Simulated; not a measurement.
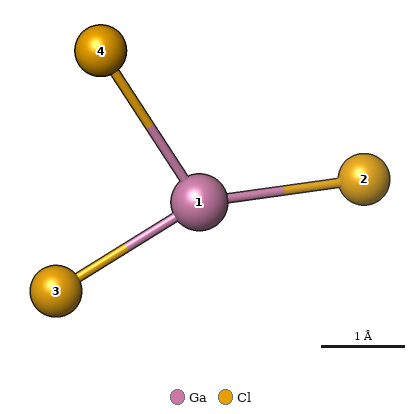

The starting structure (ball-and-stick view, seen at a tilt; atoms are numbered from 1 in the order of the input). Sticks mark near contacts.

Molecular dynamics of GaCl₃ (part 1 of 3)

GaCl₃, computed with RKS BLYP/def2-SVP.

It belongs to a series of runs on one base structure; here: dynamics from the last frame of an earlier run. Figures and captions count atoms from 1; the log counts them from 0 in places.

What the program printed:
```
Engine: dft, aarch64-unknown-linux-gnu
Functional definition: BLYP
  parameter beta = 0.0042
  parameter a = 0.04918
  parameter b = 0.132
  parameter c = 0.2533
  parameter d = 0.349
  exchange = b88_x(beta = beta)
  correlation = lyp_c(a = a, b = b, c = c, d = d)
940 factors; their error is unknown
mean field evaluation 1: about -89929.9475 eV, gradient 3.9e1 eV
mean field evaluation 2: about -89919.0885 eV, gradient 8.0e1 eV
mean field evaluation 4: about -89932.4617 eV, gradient 3.3e0 eV
mean field evaluation 8: about -89932.4344 eV, gradient 6.7e-2 eV
mean field -89932.43443633 eV, -3304.9560071417 hartree, gradient 3.7e-5 eV, S^2 0.000000; 0 other end points of the search recorded, 0 dependent functions left out
the calculation of the forces begins
reference -89932.43472936 eV, -3304.9560179103 hartree; 41, 41 occupied and 45, 45 virtual orbitals, 940 factors
md step     0: t =     0.00 fs  T =   375.0 K  F+E_penalty+E_count = -89932.43443633 eV  E_kin = 0.193890 eV  (24 SCF iters)
these checks for a lower state are left out or cut short: starts, cluster_reference, orbital_swaps, neighbouring_geometries, increment
940 factors; their error is unknown
mean field evaluation 16: about -89932.4587 eV, gradient 1.2e0 eV
mean field -89932.40157604 eV, -3304.9547995482 hartree, gradient 1.6e-5 eV, S^2 0.000000; 0 other end points of the search recorded, 0 dependent functions left out
the calculation of the forces begins
reference -89932.40186886 eV, -3304.9548103094 hartree; 41, 41 occupied and 45, 45 virtual orbitals, 940 factors
md step     1: t =     2.00 fs  T =   451.8 K  F+E_penalty+E_count = -89932.40157604 eV  E_kin = 0.233588 eV  (24 SCF iters)
[... from here on the SCF iterations and repeated set-up lines of each step are left out, up to the last step ...]
md step     2: t =     4.00 fs  T =   416.1 K  F+E_penalty+E_count = -89932.37468750 eV  E_kin = 0.215138 eV  (24 SCF iters)
md step     3: t =     6.00 fs  T =   460.0 K  F+E_penalty+E_count = -89932.36397843 eV  E_kin = 0.237843 eV  (24 SCF iters)
md step     4: t =     8.00 fs  T =   474.6 K  F+E_penalty+E_count = -89932.37469682 eV  E_kin = 0.245392 eV  (25 SCF iters)
md step     5: t =    10.00 fs  T =   645.0 K  F+E_penalty+E_count = -89932.40157730 eV  E_kin = 0.333484 eV  (24 SCF iters)
md step     6: t =    12.00 fs  T =   611.2 K  F+E_penalty+E_count = -89932.44036749 eV  E_kin = 0.316005 eV  (25 SCF iters)
md step     7: t =    14.00 fs  T =   799.8 K  F+E_penalty+E_count = -89932.49648726 eV  E_kin = 0.413540 eV  (24 SCF iters)
md step     8: t =    16.00 fs  T =   812.1 K  F+E_penalty+E_count = -89932.56706037 eV  E_kin = 0.419887 eV  (25 SCF iters)
md step     9: t =    18.00 fs  T =   921.5 K  F+E_penalty+E_count = -89932.64134664 eV  E_kin = 0.476440 eV  (25 SCF iters)
md step    10: t =    20.00 fs  T =  1111.5 K  F+E_penalty+E_count = -89932.71453599 eV  E_kin = 0.574695 eV  (24 SCF iters)
md step    11: t =    22.00 fs  T =  1177.7 K  F+E_penalty+E_count = -89932.78574754 eV  E_kin = 0.608910 eV  (24 SCF iters)
md step    12: t =    24.00 fs  T =  1292.9 K  F+E_penalty+E_count = -89932.84921372 eV  E_kin = 0.668498 eV  (24 SCF iters)
md step    13: t =    26.00 fs  T =  1288.0 K  F+E_penalty+E_count = -89932.90013100 eV  E_kin = 0.665955 eV  (24 SCF iters)
md step    14: t =    28.00 fs  T =  1333.8 K  F+E_penalty+E_count = -89932.93686274 eV  E_kin = 0.689624 eV  (24 SCF iters)
md step    15: t =    30.00 fs  T =  1486.6 K  F+E_penalty+E_count = -89932.95776006 eV  E_kin = 0.768630 eV  (24 SCF iters)
md step    16: t =    32.00 fs  T =  1664.8 K  F+E_penalty+E_count = -89932.96590070 eV  E_kin = 0.860793 eV  (24 SCF iters)
md step    17: t =    34.00 fs  T =  1647.4 K  F+E_penalty+E_count = -89932.96093518 eV  E_kin = 0.851779 eV  (24 SCF iters)
md step    18: t =    36.00 fs  T =  1545.9 K  F+E_penalty+E_count = -89932.94517187 eV  E_kin = 0.799279 eV  (25 SCF iters)
md step    19: t =    38.00 fs  T =  1352.0 K  F+E_penalty+E_count = -89932.92374536 eV  E_kin = 0.699028 eV  (26 SCF iters)
md step    20: t =    40.00 fs  T =  1308.5 K  F+E_penalty+E_count = -89932.90103874 eV  E_kin = 0.676564 eV  (24 SCF iters)
md step    21: t =    42.00 fs  T =  1151.0 K  F+E_penalty+E_count = -89932.88113343 eV  E_kin = 0.595107 eV  (25 SCF iters)
md step    22: t =    44.00 fs  T =   977.5 K  F+E_penalty+E_count = -89932.86501495 eV  E_kin = 0.505416 eV  (25 SCF iters)
md step    23: t =    46.00 fs  T =  1020.3 K  F+E_penalty+E_count = -89932.85435626 eV  E_kin = 0.527546 eV  (25 SCF iters)
md step    24: t =    48.00 fs  T =  1077.2 K  F+E_penalty+E_count = -89932.85100336 eV  E_kin = 0.556966 eV  (25 SCF iters)
md step    25: t =    50.00 fs  T =  1027.7 K  F+E_penalty+E_count = -89932.85508653 eV  E_kin = 0.531376 eV  (25 SCF iters)
md step    26: t =    52.00 fs  T =  1021.4 K  F+E_penalty+E_count = -89932.86797583 eV  E_kin = 0.528093 eV  (25 SCF iters)
md step    27: t =    54.00 fs  T =  1168.8 K  F+E_penalty+E_count = -89932.89132863 eV  E_kin = 0.604302 eV  (25 SCF iters)
md step    28: t =    56.00 fs  T =  1136.4 K  F+E_penalty+E_count = -89932.92358038 eV  E_kin = 0.587539 eV  (25 SCF iters)
md step    29: t =    58.00 fs  T =  1372.1 K  F+E_penalty+E_count = -89932.96012615 eV  E_kin = 0.709408 eV  (25 SCF iters)
md step    30: t =    60.00 fs  T =  1512.2 K  F+E_penalty+E_count = -89932.99923688 eV  E_kin = 0.781861 eV  (25 SCF iters)
md step    31: t =    62.00 fs  T =  1445.8 K  F+E_penalty+E_count = -89933.03764436 eV  E_kin = 0.747548 eV  (25 SCF iters)
md step    32: t =    64.00 fs  T =  1479.6 K  F+E_penalty+E_count = -89933.07270467 eV  E_kin = 0.765011 eV  (24 SCF iters)
md step    33: t =    66.00 fs  T =  1551.6 K  F+E_penalty+E_count = -89933.10536031 eV  E_kin = 0.802238 eV  (24 SCF iters)
md step    34: t =    68.00 fs  T =  1442.7 K  F+E_penalty+E_count = -89933.13203221 eV  E_kin = 0.745924 eV  (24 SCF iters)
md step    35: t =    70.00 fs  T =  1472.3 K  F+E_penalty+E_count = -89933.15067797 eV  E_kin = 0.761220 eV  (24 SCF iters)
md step    36: t =    72.00 fs  T =  1417.8 K  F+E_penalty+E_count = -89933.16095576 eV  E_kin = 0.733067 eV  (24 SCF iters)
md step    37: t =    74.00 fs  T =  1298.8 K  F+E_penalty+E_count = -89933.16374056 eV  E_kin = 0.671508 eV  (24 SCF iters)
md step    38: t =    76.00 fs  T =  1236.2 K  F+E_penalty+E_count = -89933.16050106 eV  E_kin = 0.639146 eV  (25 SCF iters)
md step    39: t =    78.00 fs  T =  1216.4 K  F+E_penalty+E_count = -89933.15200431 eV  E_kin = 0.628914 eV  (24 SCF iters)
md step    40: t =    80.00 fs  T =  1314.4 K  F+E_penalty+E_count = -89933.13907268 eV  E_kin = 0.679585 eV  (25 SCF iters)
md step    41: t =    82.00 fs  T =  1401.1 K  F+E_penalty+E_count = -89933.12041374 eV  E_kin = 0.724422 eV  (26 SCF iters)
md step    42: t =    84.00 fs  T =  1295.1 K  F+E_penalty+E_count = -89933.09831959 eV  E_kin = 0.669605 eV  (24 SCF iters)
md step    43: t =    86.00 fs  T =  1357.1 K  F+E_penalty+E_count = -89933.07702940 eV  E_kin = 0.701672 eV  (25 SCF iters)
md step    44: t =    88.00 fs  T =  1122.0 K  F+E_penalty+E_count = -89933.06134050 eV  E_kin = 0.580141 eV  (24 SCF iters)
md step    45: t =    90.00 fs  T =  1095.5 K  F+E_penalty+E_count = -89933.05335393 eV  E_kin = 0.566419 eV  (25 SCF iters)
md step    46: t =    92.00 fs  T =  1107.1 K  F+E_penalty+E_count = -89933.05427062 eV  E_kin = 0.572431 eV  (24 SCF iters)
md step    47: t =    94.00 fs  T =  1065.9 K  F+E_penalty+E_count = -89933.06396013 eV  E_kin = 0.551089 eV  (24 SCF iters)
md step    48: t =    96.00 fs  T =  1275.0 K  F+E_penalty+E_count = -89933.08127559 eV  E_kin = 0.659244 eV  (24 SCF iters)
md step    49: t =    98.00 fs  T =  1312.0 K  F+E_penalty+E_count = -89933.10361529 eV  E_kin = 0.678379 eV  (24 SCF iters)
md step    50: t =   100.00 fs  T =  1466.2 K  F+E_penalty+E_count = -89933.12789448 eV  E_kin = 0.758083 eV  (24 SCF iters)
md step    51: t =   102.00 fs  T =  1564.0 K  F+E_penalty+E_count = -89933.14803145 eV  E_kin = 0.808662 eV  (24 SCF iters)
md step    52: t =   104.00 fs  T =  1429.2 K  F+E_penalty+E_count = -89933.15915185 eV  E_kin = 0.738974 eV  (24 SCF iters)
md step    53: t =   106.00 fs  T =  1242.6 K  F+E_penalty+E_count = -89933.16148886 eV  E_kin = 0.642449 eV  (23 SCF iters)
md step    54: t =   108.00 fs  T =  1136.9 K  F+E_penalty+E_count = -89933.15404844 eV  E_kin = 0.587845 eV  (24 SCF iters)
md step    55: t =   110.00 fs  T =   944.0 K  F+E_penalty+E_count = -89933.13672688 eV  E_kin = 0.488066 eV  (24 SCF iters)
md step    56: t =   112.00 fs  T =   985.9 K  F+E_penalty+E_count = -89933.11153120 eV  E_kin = 0.509734 eV  (24 SCF iters)
md step    57: t =   114.00 fs  T =   914.2 K  F+E_penalty+E_count = -89933.07889268 eV  E_kin = 0.472665 eV  (24 SCF iters)
md step    58: t =   116.00 fs  T =   769.9 K  F+E_penalty+E_count = -89933.03968666 eV  E_kin = 0.398053 eV  (24 SCF iters)
md step    59: t =   118.00 fs  T =   803.2 K  F+E_penalty+E_count = -89932.99842423 eV  E_kin = 0.415263 eV  (25 SCF iters)
md step    60: t =   120.00 fs  T =   827.5 K  F+E_penalty+E_count = -89932.95986131 eV  E_kin = 0.427869 eV  (25 SCF iters)
md step    61: t =   122.00 fs  T =   855.8 K  F+E_penalty+E_count = -89932.92667424 eV  E_kin = 0.442481 eV  (24 SCF iters)
md step    62: t =   124.00 fs  T =   901.7 K  F+E_penalty+E_count = -89932.90630952 eV  E_kin = 0.466209 eV  (25 SCF iters)
md step    63: t =   126.00 fs  T =   904.2 K  F+E_penalty+E_count = -89932.89733946 eV  E_kin = 0.467533 eV  (26 SCF iters)
md step    64: t =   128.00 fs  T =   899.4 K  F+E_penalty+E_count = -89932.89709153 eV  E_kin = 0.465003 eV  (24 SCF iters)
md step    65: t =   130.00 fs  T =   808.3 K  F+E_penalty+E_count = -89932.90637832 eV  E_kin = 0.417930 eV  (25 SCF iters)
md step    66: t =   132.00 fs  T =   796.2 K  F+E_penalty+E_count = -89932.92540494 eV  E_kin = 0.411645 eV  (25 SCF iters)
md step    67: t =   134.00 fs  T =   739.1 K  F+E_penalty+E_count = -89932.95105854 eV  E_kin = 0.382122 eV  (24 SCF iters)
md step    68: t =   136.00 fs  T =   718.7 K  F+E_penalty+E_count = -89932.97645336 eV  E_kin = 0.371581 eV  (25 SCF iters)
md step    69: t =   138.00 fs  T =   667.8 K  F+E_penalty+E_count = -89933.00205050 eV  E_kin = 0.345288 eV  (24 SCF iters)
md step    70: t =   140.00 fs  T =   787.1 K  F+E_penalty+E_count = -89933.02767242 eV  E_kin = 0.406959 eV  (24 SCF iters)
md step    71: t =   142.00 fs  T =   792.4 K  F+E_penalty+E_count = -89933.05093947 eV  E_kin = 0.409710 eV  (24 SCF iters)
md step    72: t =   144.00 fs  T =   815.3 K  F+E_penalty+E_count = -89933.06957998 eV  E_kin = 0.421551 eV  (24 SCF iters)
md step    73: t =   146.00 fs  T =   695.8 K  F+E_penalty+E_count = -89933.08205314 eV  E_kin = 0.359776 eV  (24 SCF iters)
md step    74: t =   148.00 fs  T =   810.3 K  F+E_penalty+E_count = -89933.09049592 eV  E_kin = 0.418982 eV  (24 SCF iters)
md step    75: t =   150.00 fs  T =   735.0 K  F+E_penalty+E_count = -89933.09689695 eV  E_kin = 0.380045 eV  (24 SCF iters)
md step    76: t =   152.00 fs  T =   680.6 K  F+E_penalty+E_count = -89933.10059647 eV  E_kin = 0.351894 eV  (24 SCF iters)
md step    77: t =   154.00 fs  T =   771.5 K  F+E_penalty+E_count = -89933.10137001 eV  E_kin = 0.398871 eV  (24 SCF iters)
md step    78: t =   156.00 fs  T =   726.5 K  F+E_penalty+E_count = -89933.09909376 eV  E_kin = 0.375655 eV  (24 SCF iters)
md step    79: t =   158.00 fs  T =   715.2 K  F+E_penalty+E_count = -89933.09286602 eV  E_kin = 0.369765 eV  (24 SCF iters)
md step    80: t =   160.00 fs  T =   691.9 K  F+E_penalty+E_count = -89933.08373491 eV  E_kin = 0.357715 eV  (24 SCF iters)
md step    81: t =   162.00 fs  T =   602.8 K  F+E_penalty+E_count = -89933.07388756 eV  E_kin = 0.311658 eV  (24 SCF iters)
md step    82: t =   164.00 fs  T =   583.0 K  F+E_penalty+E_count = -89933.06555607 eV  E_kin = 0.301425 eV  (24 SCF iters)
md step    83: t =   166.00 fs  T =   588.6 K  F+E_penalty+E_count = -89933.05988741 eV  E_kin = 0.304314 eV  (25 SCF iters)
md step    84: t =   168.00 fs  T =   565.4 K  F+E_penalty+E_count = -89933.05658517 eV  E_kin = 0.292343 eV  (25 SCF iters)
md step    85: t =   170.00 fs  T =   617.5 K  F+E_penalty+E_count = -89933.05688120 eV  E_kin = 0.319264 eV  (25 SCF iters)
md step    86: t =   172.00 fs  T =   527.0 K  F+E_penalty+E_count = -89933.06129671 eV  E_kin = 0.272465 eV  (25 SCF iters)
md step    87: t =   174.00 fs  T =   450.3 K  F+E_penalty+E_count = -89933.06748000 eV  E_kin = 0.232801 eV  (25 SCF iters)
md step    88: t =   176.00 fs  T =   455.3 K  F+E_penalty+E_count = -89933.07487380 eV  E_kin = 0.235426 eV  (25 SCF iters)
md step    89: t =   178.00 fs  T =   401.2 K  F+E_penalty+E_count = -89933.08626523 eV  E_kin = 0.207449 eV  (24 SCF iters)
md step    90: t =   180.00 fs  T =   364.8 K  F+E_penalty+E_count = -89933.10085713 eV  E_kin = 0.188591 eV  (24 SCF iters)
md step    91: t =   182.00 fs  T =   403.9 K  F+E_penalty+E_count = -89933.11746659 eV  E_kin = 0.208816 eV  (24 SCF iters)
md step    92: t =   184.00 fs  T =   366.4 K  F+E_penalty+E_count = -89933.13686524 eV  E_kin = 0.189468 eV  (24 SCF iters)
md step    93: t =   186.00 fs  T =   359.8 K  F+E_penalty+E_count = -89933.15933875 eV  E_kin = 0.186008 eV  (24 SCF iters)
md step    94: t =   188.00 fs  T =   422.3 K  F+E_penalty+E_count = -89933.18391411 eV  E_kin = 0.218351 eV  (24 SCF iters)
md step    95: t =   190.00 fs  T =   567.0 K  F+E_penalty+E_count = -89933.20861839 eV  E_kin = 0.293171 eV  (24 SCF iters)
md step    96: t =   192.00 fs  T =   666.1 K  F+E_penalty+E_count = -89933.22972100 eV  E_kin = 0.344387 eV  (25 SCF iters)
md step    97: t =   194.00 fs  T =   645.9 K  F+E_penalty+E_count = -89933.24341742 eV  E_kin = 0.333956 eV  (24 SCF iters)
md step    98: t =   196.00 fs  T =   708.2 K  F+E_penalty+E_count = -89933.24947073 eV  E_kin = 0.366178 eV  (24 SCF iters)
md step    99: t =   198.00 fs  T =   649.6 K  F+E_penalty+E_count = -89933.24722582 eV  E_kin = 0.335879 eV  (24 SCF iters)
md step   100: t =   200.00 fs  T =   682.7 K  F+E_penalty+E_count = -89933.23802936 eV  E_kin = 0.352986 eV  (24 SCF iters)
md step   101: t =   202.00 fs  T =   525.0 K  F+E_penalty+E_count = -89933.22477340 eV  E_kin = 0.271424 eV  (24 SCF iters)
md step   102: t =   204.00 fs  T =   428.4 K  F+E_penalty+E_count = -89933.21108645 eV  E_kin = 0.221508 eV  (24 SCF iters)
md step   103: t =   206.00 fs  T =   413.1 K  F+E_penalty+E_count = -89933.19962353 eV  E_kin = 0.213577 eV  (24 SCF iters)
md step   104: t =   208.00 fs  T =   438.1 K  F+E_penalty+E_count = -89933.19324625 eV  E_kin = 0.226490 eV  (26 SCF iters)
md step   105: t =   210.00 fs  T =   415.8 K  F+E_penalty+E_count = -89933.19034946 eV  E_kin = 0.214986 eV  (26 SCF iters)
md step   106: t =   212.00 fs  T =   389.7 K  F+E_penalty+E_count = -89933.19106459 eV  E_kin = 0.201500 eV  (25 SCF iters)
md step   107: t =   214.00 fs  T =   435.9 K  F+E_penalty+E_count = -89933.19463929 eV  E_kin = 0.225383 eV  (25 SCF iters)
md step   108: t =   216.00 fs  T =   405.8 K  F+E_penalty+E_count = -89933.19767195 eV  E_kin = 0.209831 eV  (26 SCF iters)
md step   109: t =   218.00 fs  T =   428.6 K  F+E_penalty+E_count = -89933.20657400 eV  E_kin = 0.221615 eV  (24 SCF iters)
md step   110: t =   220.00 fs  T =   449.4 K  F+E_penalty+E_count = -89933.22303120 eV  E_kin = 0.232372 eV  (24 SCF iters)
md step   111: t =   222.00 fs  T =   648.0 K  F+E_penalty+E_count = -89933.24469676 eV  E_kin = 0.335031 eV  (24 SCF iters)
md step   112: t =   224.00 fs  T =   690.6 K  F+E_penalty+E_count = -89933.26935117 eV  E_kin = 0.357066 eV  (24 SCF iters)
md step   113: t =   226.00 fs  T =   621.5 K  F+E_penalty+E_count = -89933.28930374 eV  E_kin = 0.321339 eV  (24 SCF iters)
md step   114: t =   228.00 fs  T =   631.0 K  F+E_penalty+E_count = -89933.30267466 eV  E_kin = 0.326241 eV  (24 SCF iters)
md step   115: t =   230.00 fs  T =   655.4 K  F+E_penalty+E_count = -89933.30882487 eV  E_kin = 0.338870 eV  (24 SCF iters)
md step   116: t =   232.00 fs  T =   613.9 K  F+E_penalty+E_count = -89933.30701399 eV  E_kin = 0.317400 eV  (24 SCF iters)
md step   117: t =   234.00 fs  T =   554.7 K  F+E_penalty+E_count = -89933.29820363 eV  E_kin = 0.286811 eV  (24 SCF iters)
md step   118: t =   236.00 fs  T =   479.6 K  F+E_penalty+E_count = -89933.28421283 eV  E_kin = 0.247992 eV  (24 SCF iters)
md step   119: t =   238.00 fs  T =   488.1 K  F+E_penalty+E_count = -89933.26773222 eV  E_kin = 0.252354 eV  (24 SCF iters)
md step   120: t =   240.00 fs  T =   528.4 K  F+E_penalty+E_count = -89933.25206563 eV  E_kin = 0.273192 eV  (24 SCF iters)
md step   121: t =   242.00 fs  T =   465.2 K  F+E_penalty+E_count = -89933.24097914 eV  E_kin = 0.240546 eV  (24 SCF iters)
md step   122: t =   244.00 fs  T =   515.0 K  F+E_penalty+E_count = -89933.23114447 eV  E_kin = 0.266264 eV  (24 SCF iters)
md step   123: t =   246.00 fs  T =   507.1 K  F+E_penalty+E_count = -89933.22190932 eV  E_kin = 0.262207 eV  (24 SCF iters)
md step   124: t =   248.00 fs  T =   571.6 K  F+E_penalty+E_count = -89933.21621448 eV  E_kin = 0.295544 eV  (24 SCF iters)
md step   125: t =   250.00 fs  T =   556.7 K  F+E_penalty+E_count = -89933.21492410 eV  E_kin = 0.287855 eV  (25 SCF iters)
md step   126: t =   252.00 fs  T =   522.3 K  F+E_penalty+E_count = -89933.21517505 eV  E_kin = 0.270051 eV  (24 SCF iters)
md step   127: t =   254.00 fs  T =   629.8 K  F+E_penalty+E_count = -89933.21555312 eV  E_kin = 0.325621 eV  (25 SCF iters)
md step   128: t =   256.00 fs  T =   646.4 K  F+E_penalty+E_count = -89933.21802111 eV  E_kin = 0.334239 eV  (24 SCF iters)
md step   129: t =   258.00 fs  T =   684.2 K  F+E_penalty+E_count = -89933.21942593 eV  E_kin = 0.353778 eV  (24 SCF iters)
md step   130: t =   260.00 fs  T =   649.6 K  F+E_penalty+E_count = -89933.21840917 eV  E_kin = 0.335894 eV  (24 SCF iters)
md step   131: t =   262.00 fs  T =   698.7 K  F+E_penalty+E_count = -89933.21666222 eV  E_kin = 0.361252 eV  (24 SCF iters)
md step   132: t =   264.00 fs  T =   721.4 K  F+E_penalty+E_count = -89933.21259165 eV  E_kin = 0.372975 eV  (24 SCF iters)
md step   133: t =   266.00 fs  T =   693.5 K  F+E_penalty+E_count = -89933.20774514 eV  E_kin = 0.358560 eV  (25 SCF iters)
md step   134: t =   268.00 fs  T =   809.4 K  F+E_penalty+E_count = -89933.20369160 eV  E_kin = 0.418474 eV  (24 SCF iters)
md step   135: t =   270.00 fs  T =   750.2 K  F+E_penalty+E_count = -89933.20157058 eV  E_kin = 0.387874 eV  (24 SCF iters)
md step   136: t =   272.00 fs  T =   750.7 K  F+E_penalty+E_count = -89933.20213250 eV  E_kin = 0.388150 eV  (25 SCF iters)
md step   137: t =   274.00 fs  T =   655.2 K  F+E_penalty+E_count = -89933.20255217 eV  E_kin = 0.338760 eV  (24 SCF iters)
md step   138: t =   276.00 fs  T =   621.7 K  F+E_penalty+E_count = -89933.20305257 eV  E_kin = 0.321431 eV  (24 SCF iters)
md step   139: t =   278.00 fs  T =   731.6 K  F+E_penalty+E_count = -89933.20428172 eV  E_kin = 0.378268 eV  (24 SCF iters)
md step   140: t =   280.00 fs  T =   732.4 K  F+E_penalty+E_count = -89933.20532984 eV  E_kin = 0.378701 eV  (25 SCF iters)
md step   141: t =   282.00 fs  T =   699.0 K  F+E_penalty+E_count = -89933.20586372 eV  E_kin = 0.361406 eV  (24 SCF iters)
md step   142: t =   284.00 fs  T =   668.1 K  F+E_penalty+E_count = -89933.20749376 eV  E_kin = 0.345452 eV  (24 SCF iters)
md step   143: t =   286.00 fs  T =   784.2 K  F+E_penalty+E_count = -89933.20924474 eV  E_kin = 0.405455 eV  (25 SCF iters)
md step   144: t =   288.00 fs  T =   746.2 K  F+E_penalty+E_count = -89933.20839215 eV  E_kin = 0.385827 eV  (24 SCF iters)
md step   145: t =   290.00 fs  T =   718.1 K  F+E_penalty+E_count = -89933.20653288 eV  E_kin = 0.371300 eV  (24 SCF iters)
md step   146: t =   292.00 fs  T =   743.3 K  F+E_penalty+E_count = -89933.20385758 eV  E_kin = 0.384307 eV  (24 SCF iters)
md step   147: t =   294.00 fs  T =   657.4 K  F+E_penalty+E_count = -89933.19964452 eV  E_kin = 0.339886 eV  (24 SCF iters)
md step   148: t =   296.00 fs  T =   642.5 K  F+E_penalty+E_count = -89933.19602430 eV  E_kin = 0.332196 eV  (25 SCF iters)
md step   149: t =   298.00 fs  T =   603.8 K  F+E_penalty+E_count = -89933.19365534 eV  E_kin = 0.312181 eV  (24 SCF iters)
these checks for a lower state are left out or cut short: starts, cluster_reference, orbital_swaps, neighbouring_geometries, increment
940 factors; their error is unknown
mean field -89933.18983277 eV, -3304.9837674489 hartree, gradient 1.2e-5 eV, S^2 0.000000; 0 other end points of the search recorded, 0 dependent functions left out
the calculation of the forces begins
reference -89933.19013081 eV, -3304.9837784017 hartree; 41, 41 occupied and 45, 45 virtual orbitals, 940 factors
940 factors; their error is unknown
mean field evaluation 896: about -89933.1898 eV, gradient 9.2e-4 eV
mean field -89933.18983277 eV, -3304.9837674489 hartree, gradient 1.2e-5 eV, S^2 0.000000; 1 other end points of the search recorded, 0 dependent functions left out
the calculation of the forces begins
reference -89933.19013081 eV, -3304.9837784017 hartree; 41, 41 occupied and 45, 45 virtual orbitals, 940 factors
md step   150: t =   300.00 fs  T =   614.3 K  F+E_penalty+E_count = -89933.18983277 eV  E_kin = 0.317634 eV  (25 SCF iters)
```

Cost: the BLYP/def2-SVP dynamics run behind this (4 atoms in its input) took 6.3 min of wall time on one thread of Arm Neoverse V1, with a peak memory of 0.14 GiB. Launch command: `dft run input.yaml --threads 1 --pin off --max-ram 2048MiB --backend cpu --events-out ev --progress --plain --runs-dir out`. The host was shared with other jobs. The program was a development build.
